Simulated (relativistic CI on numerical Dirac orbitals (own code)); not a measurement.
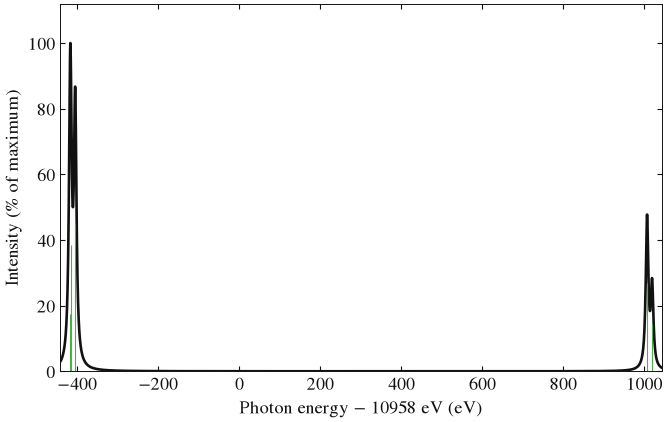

L₂,₃ X-ray absorption of Re⁷⁺, [Xe] 4f¹⁴, in a field of Oh symmetry with 10Dq = 97,900 cm⁻¹. Sticks are the strongest transitions, on a scale of their own. Multiplet model: relativistic Dirac–Coulomb–Breit theory, one configuration a step, Slater integrals scaled by 0.8, 80 K, Voigt broadening (Lorentzian 7.5 eV, Gaussian 1 eV full widths), computed with a radial Dirac CI code.

What does the spectrum show?

Answer. The main maxima lie at 10541.6 eV (100), 10553.3 eV (87), 11965.4 eV (48) and 11977.7 eV (28), heights in % of the largest; the centroid is at 10958.1 eV. The lower edge holds 0.71 of the intensity (branching ratio, edges parted at 11259 eV), and the core spin-orbit splitting of the orbitals is 1450 eV. The ground state has S = 0.00.

Known limits: free-ion energies, so absolute edge positions are off by a few eV from solids.
